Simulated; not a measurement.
# Dielectric response of BaS (001) films, part 4 of 5

How well do thin rocksalt BaS (001) films screen a perpendicular field?

Plane-wave DFT, PBE, built-in PAW (set soft_1); PAW set soft_1 (the session's first sound run).

So far, electron affinity, upper face (eV): step 2 (relaxing the film, 6 atoms, units 3) 2.02; step 3 (single point on the relaxed film, 6 atoms, units 3) 2.02; step 10 (relaxing the film, 10 atoms, units 5) 2.10; step 11 (single point on the relaxed film, 10 atoms, units 5) 2.10; step 18 (relaxation, 16 atoms, units 8) 2.15.

**19. The series together**

Times are for 4 threads of Arm Neoverse V1, shared host. The runs compared:

| no. | units | gap by band count (eV) | electron affinity, upper face (eV) | time | memory (GiB) |
| --- | --- | --- | --- | --- | --- |
| 1 | 3 | 2.201 | 2.019 | 13 s | 0.76 |
| 2 | 5 | 2.120 | 2.105 | 31 s | 1.1 |
| 3 | 8 | 2.075 | 2.150 | 81 s | 1.7 |

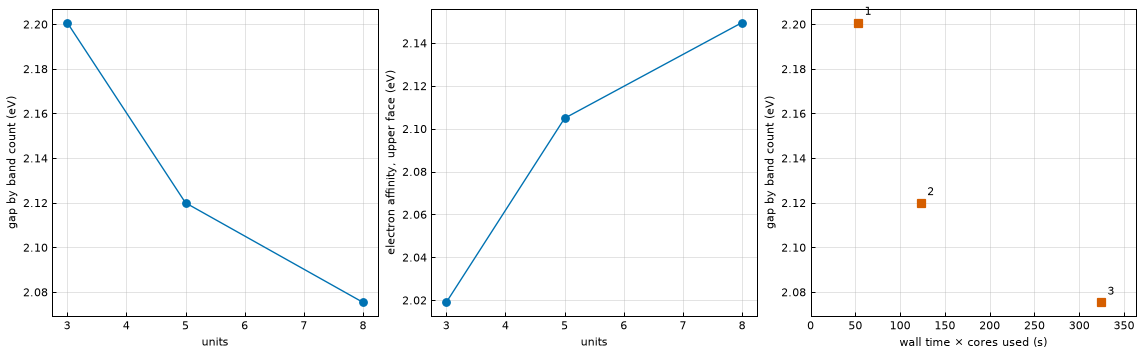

The series as plots; the last panel sets the first result against cost, with the runs numbered as in the table.

The valence density, planar mean (3) oscillates, so the rows of the table below give means over windows of 1 Å about each position, cut where the curve ends. Its maxima inside the range that stand out by 2 % of the span (Å: e/Å³): 9.1: 0.439, 12.2: 0.439, 15.3: 0.439. Its minima: 10.6: 0.0539, 13.8: 0.0539.

The runs together. Valence density, planar mean against z; means over each step:

| z (Å) | 3 (e/Å³) | 5 (e/Å³) | 8 (e/Å³) |
| --- | --- | --- | --- |
| 4 | 6.7e-6 | 7.2e-6 | 7.9e-6 |
| 5 | 7.1e-5 | 7.6e-5 | 8.4e-5 |
| 6 | 7.5e-4 | 8.0e-4 | 8.9e-4 |
| 7 | 0.00992 | 0.0108 | 0.0120 |
| 8 | 0.158 | 0.167 | 0.181 |
| 9 | 0.421 | 0.421 | 0.420 |
| 10 | 0.187 | 0.179 | 0.166 |
| 11 | 0.121 | 0.131 | 0.143 |
| 12 | 0.409 | 0.412 | 0.416 |
| 13 | 0.243 | 0.229 | 0.215 |
| 14 | 0.0904 | 0.0825 | 0.0882 |
| 15 | 0.381 | 0.372 | 0.381 |
| 16 | 0.297 | 0.308 | 0.297 |
| 17 | 0.0306 | 0.0685 | 0.0707 |
| 18 | 0.00197 | 0.305 | 0.321 |
| 19 | 1.8e-4 | 0.375 | 0.362 |
| 20 | 1.7e-5 | 0.0900 | 0.0793 |
| 21 | 1.6e-6 | 0.254 | 0.246 |
| 22 | 0 | 0.404 | 0.407 |
| 23 | 0 | 0.100 | 0.117 |
| 24 | 0 | 0.00726 | 0.123 |

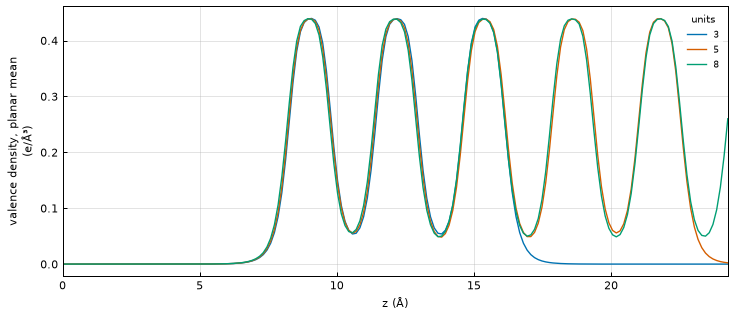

Valence density, planar mean, plotted against z.

**20. The relaxed film, single point, 16 atoms, units 8**

The next thickness, treated alike, so that differences show the interior and the faces cancel.

Input file input.yaml:

```yaml
crystal:
  lattice:
    - [4.51841233, 0.0, 0.0]
    - [0.0, 4.51841233, 0.0]
    - [0.0, 0.0, 40.365]
  atoms:
    - { symbol: Ba, position: [0.5, 0.5, 0.222184998] }
    - { symbol: S, position: [0.0, 0.0, 0.2220491925] }
    - { symbol: Ba, position: [0.0, 0.0, 0.3002882066] }
    - { symbol: S, position: [0.5, 0.5, 0.3000197573] }
    - { symbol: Ba, position: [0.5, 0.5, 0.3802603893] }
    - { symbol: S, position: [0.0, 0.0, 0.3804184804] }
    - { symbol: Ba, position: [0.0, 0.0, 0.4601110344] }
    - { symbol: S, position: [0.5, 0.5, 0.4600298627] }
    - { symbol: Ba, position: [0.5, 0.5, 0.5398889628] }
    - { symbol: S, position: [0.0, 0.0, 0.5399701191] }
    - { symbol: Ba, position: [0.0, 0.0, 0.6197396119] }
    - { symbol: S, position: [0.5, 0.5, 0.619581513] }
    - { symbol: Ba, position: [0.5, 0.5, 0.6997117994] }
    - { symbol: S, position: [0.0, 0.0, 0.6999802478] }
    - { symbol: Ba, position: [0.0, 0.0, 0.7778150092] }
    - { symbol: S, position: [0.5, 0.5, 0.7779508156] }
kpoints:
  mp_grid: { grid: [6, 6, 1] }
hamiltonian:
  xc: pbe
  pseudopotentials: { kind: paw, paw: { folder: soft_1 } }
scf:
  occupations: { method: fixed }
  convergence: { dr2_threshold: 1.0e-09 }
efield:
  axis: 3
  dipole_correction: true
  ramp_position: 0.97
  ramp_width: 0.06
output:
  eigenvalues: true
  dos: { projected: true, e_range: [-7, 7] }
  write_potential: true
  write_density: true
  volumetric_format: npy
checkpoint:
  write: end8.run
  compress: false
  write_wavefunctions: false
```

Started as:

```console
$ dft run input.yaml --threads 4 --pin off --max-ram 8192MiB --backend cpu --events-out ev --progress --plain --runs-dir out
```

Numbers of over 12 decimals in the logs are rounded to 6 here.

Output:

```text
[...]
Crystal: 16 atoms, lattice volume = 824.094 Å³
Basis set: ecut = 420 eV, 16119 PW (Γ)
Bands: 80, of which v1, the nominal top of the filled ones, is band 64 counted from 1 (63 counted from 0)
Symmetry: 8 space group operations
k-points: 10 of 36
[...]
k-point 0: bands = [... 60 lower, 2.2311, 2.2311, 2.2315, 2.2315, 4.3068, 4.4143, 4.5851, 4.8126, ... 12 higher]
  k-point 1: bands = [... 60 lower, 1.8501, 1.9399, 1.9599, 1.9601, 4.8491, 4.9475, 5.1034, 5.3075, ... 12 higher]
  k-point 2: bands = [... 60 lower, 1.5163, 1.5494, 1.7586, 1.8083, 5.9716, 6.0000, 6.1543, 6.1883, ... 12 higher]
  k-point 9: bands = [... 60 lower, 2.0066, 2.0066, 2.0491, 2.0491, 4.3854, 4.3854, 4.7202, 4.7202, ... 12 higher]
[key lines of the parts left out:]
SCF converged after 12 iterations
Free energy (F): -54847.405340 eV
Fermi energy:    2.231469 eV
Dipole field:    D = 0.000002 V/Å  (p = 0.000007 e·Å, saw-weighted, corrected)
Work function:   Φ+ = 4.2248 eV   Φ− = 4.2249 eV
```

The job ended after 34 s (4 threads of Arm Neoverse V1, shared host; peak memory 1.8 GiB; 2.2 min of CPU time).

Running mean over 3.195 Å of the planar mean; the ramp of the sawtooth is left out. The electron's electrostatic potential energy less the highest filled level by z:

| z (Å) | electron's electrostatic potential energy less the highest filled level (eV) |
| --- | --- |
| 5.0 | 4.21 |
| 7.5 | 0.197 |
| 10.0 | -2.64 |
| 12.5 | -2.57 |
| 15.0 | -2.60 |
| 17.5 | -2.52 |
| 20.0 | -2.48 |
| 22.5 | -2.56 |
| 25.0 | -2.60 |
| 27.5 | -2.55 |
| 30.0 | -2.70 |
| 32.5 | -1.25 |
| 35.0 | 4.20 |

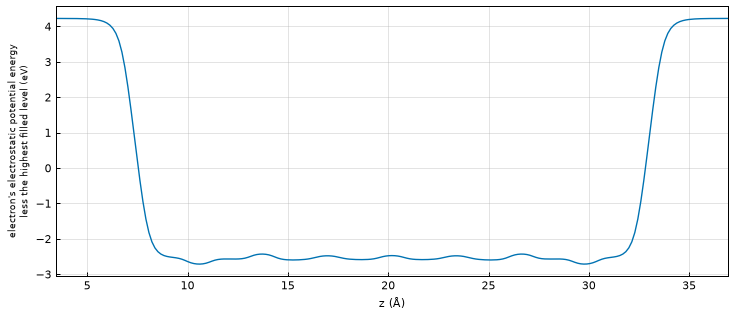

Electron's electrostatic potential energy less the highest filled level against z.

The gap is 2.08 eV, with the valence edge 4.22 eV and the conduction edge 2.15 eV under the upper vacuum level.

**21. Single point, 16 atoms, units 8, field 0.1 V/Å**

Changes to input.yaml since step 20:

```diff
@@ -29,3 +29,3 @@
   occupations: { method: fixed }
-  convergence: { dr2_threshold: 1.0e-09 }
+  convergence: { dr2_threshold: 1.0e-10 }
 efield:
@@ -35,5 +35,4 @@
   ramp_width: 0.06
+  amplitude: 0.1
 output:
-  eigenvalues: true
-  dos: { projected: true, e_range: [-7, 7] }
   write_potential: true
@@ -41,5 +40 @@
   volumetric_format: npy
-checkpoint:
-  write: end8.run
-  compress: false
-  write_wavefunctions: false
```

Output:

```text
[...]
Crystal: 16 atoms, lattice volume = 824.094 Å³
Basis set: ecut = 420 eV, 16119 PW (Γ)
Bands: 80, of which v1, the nominal top of the filled ones, is band 64 counted from 1 (63 counted from 0)
Symmetry: 8 space group operations
k-points: 10 of 36
[...]
k-point 0: bands = [... 60 lower, 2.1186, 2.1186, 2.4583, 2.4583, 4.2277, 4.4168, 4.5998, 4.8270, ... 12 higher]
  k-point 1: bands = [... 60 lower, 1.8549, 1.9876, 2.0879, 2.1877, 4.7663, 4.9473, 5.1151, 5.1730, ... 12 higher]
  k-point 2: bands = [... 60 lower, 1.5443, 1.6726, 1.7443, 1.9835, 5.6604, 6.0597, 6.0755, 6.2168, ... 12 higher]
  k-point 9: bands = [... 60 lower, 1.9261, 2.2134, 2.2134, 2.2516, 4.3485, 4.3485, 4.7261, 4.7261, ... 12 higher]
[key lines of the parts left out:]
SCF converged after 13 iterations
Free energy (F): -54847.417102 eV
Fermi energy:    2.458347 eV
Dipole field:    D = 0.051658 V/Å  (p = 0.235260 e·Å, saw-weighted, corrected)
```

The job ended after 35 s (4 threads; peak memory 1.8 GiB; 2.3 min of CPU time).

The dipole is 0.235 e·Å, and the gap on the mesh 1.769 eV.

**22. Atoms held, 16 atoms, units 8, field -0.1 V/Å**

Changes to input.yaml since step 21:

```diff
@@ -35,3 +35,3 @@
   ramp_width: 0.06
-  amplitude: 0.1
+  amplitude: -0.1
 output:
```

Output:

```text
[...]
Crystal: 16 atoms, lattice volume = 824.094 Å³
Basis set: ecut = 420 eV, 16119 PW (Γ)
Bands: 80, of which v1, the nominal top of the filled ones, is band 64 counted from 1 (63 counted from 0)
Symmetry: 8 space group operations
k-points: 10 of 36
[...]
k-point 0: bands = [... 60 lower, 2.1186, 2.1186, 2.4584, 2.4584, 4.2277, 4.4168, 4.5998, 4.8270, ... 12 higher]
  k-point 1: bands = [... 60 lower, 1.8549, 1.9876, 2.0880, 2.1877, 4.7663, 4.9473, 5.1151, 5.1730, ... 12 higher]
  k-point 2: bands = [... 60 lower, 1.5443, 1.6726, 1.7443, 1.9835, 5.6604, 6.0597, 6.0755, 6.2168, ... 12 higher]
  k-point 9: bands = [... 60 lower, 1.9261, 2.2134, 2.2134, 2.2516, 4.3485, 4.3485, 4.7261, 4.7261, ... 12 higher]
[key lines of the parts left out:]
SCF converged after 13 iterations
Free energy (F): -54847.417102 eV
Fermi energy:    2.458353 eV
Dipole field:    D = -0.051657 V/Å  (p = -0.235260 e·Å, saw-weighted, corrected)
```

Wall time 35 s (4 threads); peak memory 1.8 GiB; 2.3 min of CPU time.

The dipole is -0.235 e·Å, and the gap on the mesh 1.769 eV.

**23. Response with the atoms held, 16 atoms, units 8**

This step: plane-wave DFT, PBE, built-in PAW (set soft_1); response to a field along the normal, atoms held; PAW set soft_1.

Local field over the applied field, running mean. From the potentials at -0.1 and 0.1 V/Å; running mean over 3.195 Å, taken twice. Local field over applied field against z:

| z (Å) | local field over applied field |
| --- | --- |
| 5.0 | 0.945 |
| 7.5 | 0.519 |
| 10.0 | 0.192 |
| 12.5 | 0.204 |
| 15.0 | 0.212 |
| 17.5 | 0.209 |
| 20.0 | 0.211 |
| 22.5 | 0.210 |
| 25.0 | 0.211 |
| 27.5 | 0.208 |
| 30.0 | 0.186 |
| 32.5 | 0.441 |
| 35.0 | 0.912 |

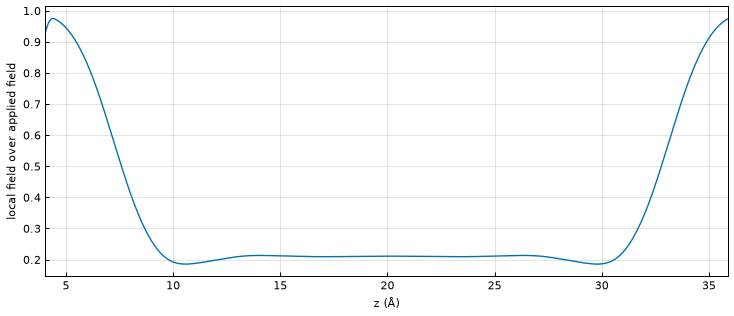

Local field over applied field against z.

The induced dipole is that of a conductor 20.85 Å thick.

**24. Relaxing in the field, 16 atoms, units 8, field 0.05 V/Å**

This step: plane-wave DFT, PBE, built-in PAW (set soft_1); PAW set soft_1.

The same pair of relaxations in the field for this thickness.

Changes to input.yaml since step 22:

```diff
@@ -35,3 +35,6 @@
   ramp_width: 0.06
-  amplitude: -0.1
+  amplitude: 0.05
+relax:
+  f_tol: 0.0006
+  max_steps: 70
 output:
```

Output:

```text
[...]
Crystal: 16 atoms, lattice volume = 824.094 Å³
Basis set: ecut = 420 eV, 16119 PW (Γ), exchange–correlation on 64×64×540 points (8 copies of the dense FFT grid, shifted against one another)
Bands: 80, of which v1, the nominal top of the filled ones, is band 64 counted from 1 (63 counted from 0)
Symmetry: 8 space group operations
k-points: 10 of 36
[...]
- { symbol: Ba, position: [0, 0.0, 0.460169] }
    - { symbol: S, position: [0.5, 0.5, 0.459966] }
    - { symbol: Ba, position: [0.5, 0.5, 0.539953] }
    - { symbol: S, position: [0, 0.0, 0.539918] }
    - { symbol: Ba, position: [0, 0.0, 0.619807] }
    - { symbol: S, position: [0.5, 0.5, 0.619505] }
    - { symbol: Ba, position: [0.5, 0.5, 0.699748] }
    - { symbol: S, position: [0, 0.0, 0.699946] }
    - { symbol: Ba, position: [0, 0.0, 0.777900] }
    - { symbol: S, position: [0.5, 0.5, 0.777842] }
[key lines of the parts left out:]
SCF converged after 5 iterations
Free energy (F): -54847.408578 eV
Fermi energy:    2.261138 eV
Dipole field:    D = 0.030872 V/Å  (p = 0.140598 e·Å, saw-weighted, corrected)
```

Run time: 87 s. Hardware: 4 threads; peak memory 1.7 GiB; 5.7 min of CPU time.

The relaxation took 5 steps and lowered the energy by 5.8e-4 eV; the largest force on the free atoms ends at 8.6e-5 eV/Å.

The dipole is 0.141 e·Å, and the gap on the mesh 2.042 eV.

**25. Relaxing in the field, 16 atoms, units 8, field -0.05 V/Å**

The opposite sign, again from the field-free geometry; the difference of the two cancels what relaxes without a field.

Changes to input.yaml since step 24:

```diff
@@ -35,3 +35,3 @@
   ramp_width: 0.06
-  amplitude: 0.05
+  amplitude: -0.05
 relax:
```

Output:

```text
[...]
Crystal: 16 atoms, lattice volume = 824.094 Å³
Basis set: ecut = 420 eV, 16119 PW (Γ), exchange–correlation on 64×64×540 points (8 copies of the dense FFT grid, shifted against one another)
Bands: 80, of which v1, the nominal top of the filled ones, is band 64 counted from 1 (63 counted from 0)
Symmetry: 8 space group operations
k-points: 10 of 36
[...]
- { symbol: Ba, position: [0, 0.0, 0.460047] }
    - { symbol: S, position: [0.5, 0.5, 0.460082] }
    - { symbol: Ba, position: [0.5, 0.5, 0.539831] }
    - { symbol: S, position: [0, 0.0, 0.540034] }
    - { symbol: Ba, position: [0, 0.0, 0.619670] }
    - { symbol: S, position: [0.5, 0.5, 0.619640] }
    - { symbol: Ba, position: [0.5, 0.5, 0.699657] }
    - { symbol: S, position: [0, 0.0, 0.700020] }
    - { symbol: Ba, position: [0, 0.0, 0.777718] }
    - { symbol: S, position: [0.5, 0.5, 0.778049] }
[key lines of the parts left out:]
SCF converged after 4 iterations
Free energy (F): -54847.408578 eV
Fermi energy:    2.261142 eV
Dipole field:    D = -0.030871 V/Å  (p = -0.140595 e·Å, saw-weighted, corrected)
```

Wall time 86 s (4 threads); peak memory 1.7 GiB.

The relaxation took 5 steps and lowered the energy by 5.8e-4 eV; the largest force on the free atoms ends at 8.6e-5 eV/Å.

The dipole is -0.141 e·Å, and the gap on the mesh 2.042 eV.

**26. Response with the atoms relaxed, 16 atoms, units 8**

This step: plane-wave DFT, PBE, built-in PAW (set soft_1); response to a field along the normal, atoms relaxed; PAW set soft_1.

Local field over the applied field, running mean. From the potentials at -0.05 and 0.05 V/Å; running mean over 3.195 Å, taken twice. Local field over applied field against z:

| z (Å) | local field over applied field |
| --- | --- |
| 5.0 | 0.949 |
| 7.5 | 0.396 |
| 10.0 | -0.00445 |
| 12.5 | 0.0914 |
| 15.0 | 0.0559 |
| 17.5 | 0.0588 |
| 20.0 | 0.0679 |
| 22.5 | 0.0620 |
| 25.0 | 0.0516 |
| 27.5 | 0.0985 |
| 30.0 | 0.00847 |
| 32.5 | 0.290 |
| 35.0 | 0.911 |

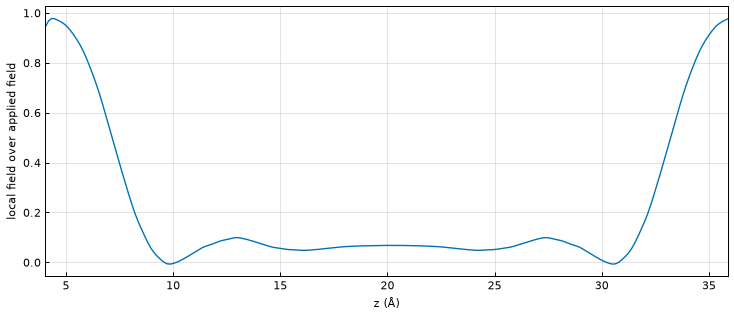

Local field over applied field, plotted against z.

The induced dipole is that of a conductor 24.92 Å thick.

**27. Electronic ε from the series**

This step: plane-wave DFT, PBE, built-in PAW (set soft_1); permittivity from the thickness series, atoms held; PAW set soft_1.

Each added layer adds t(1 − 1/ε) to the dipole term, so the slope against thickness gives ε without a choice of where the film ends.

Numbers from this step:

```yaml
slope: 0.7904
intercept_of_the_fit: 3.118 Å
eps_of_the_interior: 4.771
```

Equivalent conductor thickness against distance between the outer atoms:

| distance between the outer atoms (Å) | equivalent conductor thickness (Å) |
| --- | --- |
| 6.34 | 8.13 |
| 12.78 | 13.2 |
| 22.44 | 20.9 |

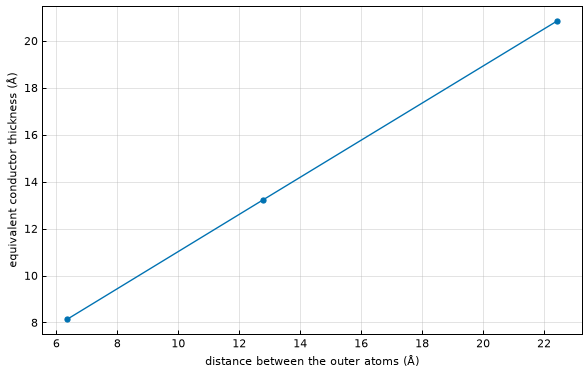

Equivalent conductor thickness, plotted against distance between the outer atoms.

By hand, from the thinnest and the thickest film: slope = (20.852 − 8.130) / (22.439 − 6.344) = 0.790, so ε = 1/(1 − 0.790) = 4.77.

**28. Static ε from the series**

This step: plane-wave DFT, PBE, built-in PAW (set soft_1); permittivity from the thickness series, atoms relaxed; PAW set soft_1.

The same fit for the relaxed films. The nearer its slope lies to 1, the more ε hangs on small errors.

This step gave:

```yaml
slope: 0.9321
intercept_of_the_fit: 3.991 Å
eps_of_the_interior: 14.74
```

The equivalent conductor thickness by distance between the outer atoms:

| distance between the outer atoms (Å) | equivalent conductor thickness (Å) |
| --- | --- |
| 6.34 | 9.93 |
| 12.78 | 15.9 |
| 22.44 | 24.9 |

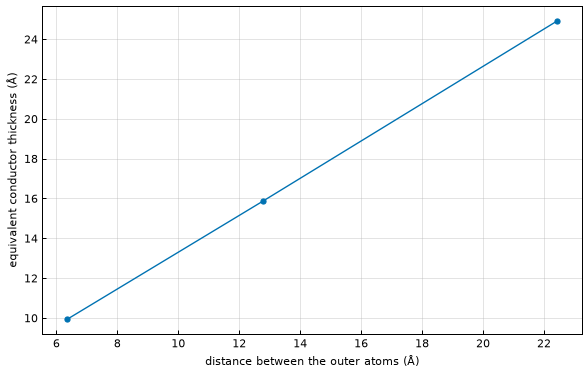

Equivalent conductor thickness against distance between the outer atoms.

By hand, from the thinnest and the thickest film: slope = (24.923 − 9.925) / (22.441 − 6.344) = 0.932, so ε = 1/(1 − 0.932) = 14.6. One nm of such a film has the capacitance of 3.9/14.6 = 0.27 nm of SiO₂ (its equivalent oxide thickness).

**29. The bulk crystal**

This step: plane-wave DFT, PBE, built-in PAW (set soft_1); PAW set soft_1.

System of this step: rocksalt BaS. Symmetry: Fm-3m, No. 225, cubic system. The conventional cell has a = 6.390 Å, b = 6.390 Å, c = 6.390 Å, α = 90.00°, β = 90.00°, γ = 90.00°. Nearest to Ba lie 6 S at 3.19 Å. S has 6 Ba at 3.19 Å nearest. Farther neighbours and most contacts between anions are not listed.

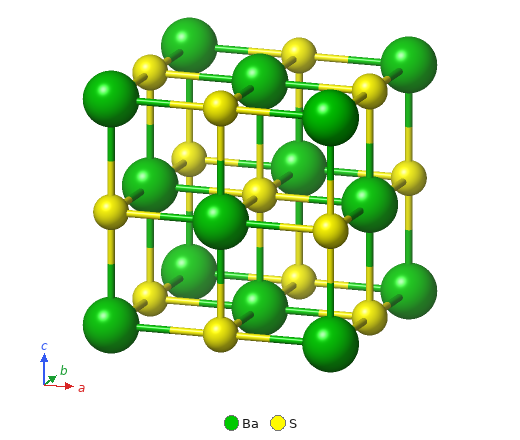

The cell of this step (barium green, sulfur yellow). Some periodic images of atoms are drawn too.

Band edges are better read in the bulk than in a thin slab, where confinement and surface states shift them. The bulk run gives them against its mean potential.

Input file input.yaml:

```yaml
crystal:
  lattice:
    - [0.0, 3.195, 3.195]
    - [3.195, 0.0, 3.195]
    - [3.195, 3.195, 0.0]
  atoms:
    - { symbol: Ba, position: [0.0, 0.0, 0.0] }
    - { symbol: S, position: [0.5, 0.5, 0.5] }
kpoints:
  mp_grid: { grid: [8, 8, 8] }
  band_path: { path: [VBM, CBM], npoints: 1 }
hamiltonian:
  xc: pbe
  pseudopotentials: { kind: paw, paw: { folder: soft_1 } }
scf:
  occupations: { method: fixed }
  convergence: { dr2_threshold: 1.0e-09 }
output:
  eigenvalues: true
checkpoint:
  write: bulk.run
  compress: false
  write_wavefunctions: false
```

Output:

```text
[...]
Crystal: 2 atoms, lattice volume = 65.229 Å³
Basis set: ecut = 420 eV, 1243 PW (Γ)
Bands: 12, of which v1, the nominal top of the filled ones, is band 8 counted from 1 (7 counted from 0)
Symmetry: 48 space group operations
[...]
k-points: 29 of 512
[...]
SCF iter   1: F=—  HF=-6856.114619 eV  |F-HF|=—  |Δ(HF+E_count)|=         —  Δρ=2.15e-2  dr2=4.94e-1  ethr=3.10e-3  ⟨swp⟩=5.5  Hψ=2047  notcnv=0  defer=39
[...]
SCF iter   8: F=-6856.021225 eV  HF=-6856.021225 eV  |F-HF|=1.82e-12  |Δ(HF+E_count)|=  6.39e-10  Δρ=9.66e-8  dr2=5.40e-12  ethr=6.25e-12  ⟨swp⟩=6.3  Hψ=2158  notcnv=0
SCF 1 converged in 8 iterations: F = -6856.021225 eV  dr2 = 5.40e-12
[...]
SCF converged after 8 iterations
Free energy (F): -6856.021225 eV
[...]
Internal energy: -6856.021225 eV  (E = F + TS)
E sigma→0 (E₀):  -6856.021225 eV
Fermi energy:    5.792334 eV
[...]
--- Band table (eV; the first three rows and the last of 29) ---
  k-point 0: bands = [... 4 lower, -4.4954, 5.7923, 5.7923, 5.7923, 9.4756, 9.7585, 9.7585, 9.7585]
  k-point 1: bands = [... 4 lower, -4.1696, 5.4056, 5.6006, 5.6006, 9.7289, 9.9784, 9.9784, 10.0686]
  k-point 2: bands = [... 4 lower, -3.7063, 4.6986, 5.2151, 5.2151, 9.9169, 10.5980, 10.5980, 11.2536]
  k-point 28: bands = [... 4 lower, -3.8536, 4.7365, 5.3687, 5.3687, 10.0886, 10.0886, 12.1532, 12.7086]
```

It took 1.1 s on 4 threads; peak memory 0.31 GiB; 3.5 s of CPU time.

This step gave:

* gap on the k-mesh: 2.208 eV
* gap along the path: 2.208 eV
* smallest direct gap along the path: 2.313 eV
* gap, the smaller of path and mesh: 2.208 eV

The gap is 2.21 eV.

(Part 4 of 5 ends here.)

[Logs are printed without paths, hosts, clocks, repeated set-up lines and the standing remarks that a program may print on its own settings, such as how far it seeks lower states.]

[Hosts, paths, dates, database ids (printed as entryN), source tags and the programs' standing remarks are cut or masked in the printed files.]

[Maps of the electrostatic potential energy from the program leave out the sawtooth potential of an applied field or a dipole correction, so their vacuum need not be flat; planar profiles and work functions include it.]
